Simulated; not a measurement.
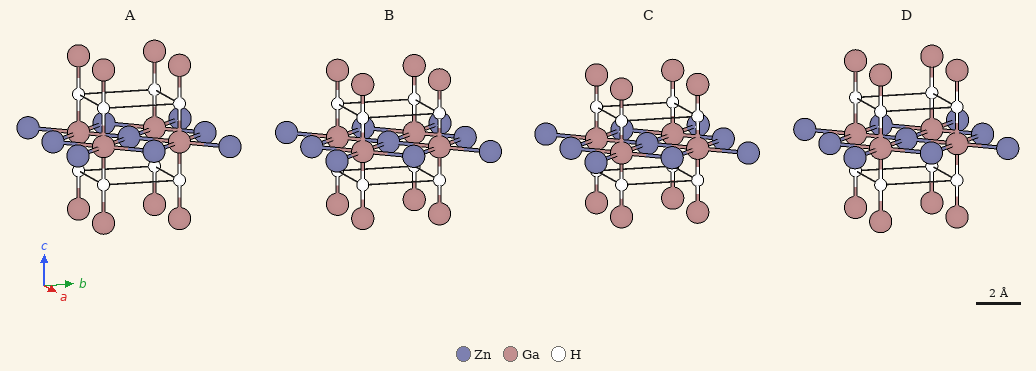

4 geometries from one relaxation of a crystal of ZnGaH (a generated structure, set up in P4/mmm) (coarse preliminary run), in shuffled order. The picture is a ball-and-stick view of the cell of the calculation, seen slightly off an axis.

Computed with DFT PBE, scalar-relativistic, plane waves, PAW. Set-up: plane-wave cutoff 420 eV; k-point mesh 6 × 6 × 6; occupations gaussian; smearing width 0.1 eV; no spin polarisation; cell and atoms relaxed; force threshold 0.04 eV/Å; at most 70 steps.

### Put them in the order of the run, from the start to the converged end.

C, B, D, A. They are steps 0, 1, 3, 8, at +0.547 eV per cell of the calculation, +0.259 eV per cell of the calculation, +32.8 meV per cell of the calculation relative to the last. No atom moves by more than 0.005 Å relative to the cell. Cell: a = b 3.713 → 3.704 Å (−0.2 %), c 3.011 → 3.612 Å (+19.9 %). Volume +19.4 %. Some distances before and after: Ga–H 1.505 → 1.806 Å, Ga–Zn 2.626 → 2.619 Å. The space group stays P4/mmm (No. 123). The energy falls by 0.547 eV per cell of the calculation in 6 accepted moves (8 points after the start). All forces vanish by symmetry, so only the cell relaxes. Pressure: 11.53 GPa at the start and 0.00 GPa at the end. The SCF was repeated twice at an unchanged geometry on a basis and grid sized afresh for the cell, which shifted the energy by 19.7 meV per cell of the calculation at most.

Cost: the PBE cell relaxation behind this (3 atoms in its input) took 23 s on one thread of Intel Xeon Platinum 8259CL (Skylake/Cascade Lake), with a peak memory of 0.42 GiB. The command was `dft run input.yaml --threads 1 --pin off --max-ram 2560MiB --backend cpu --events-out ev --progress --plain --runs-dir out`. The host was shared with other jobs. The program was a development build.
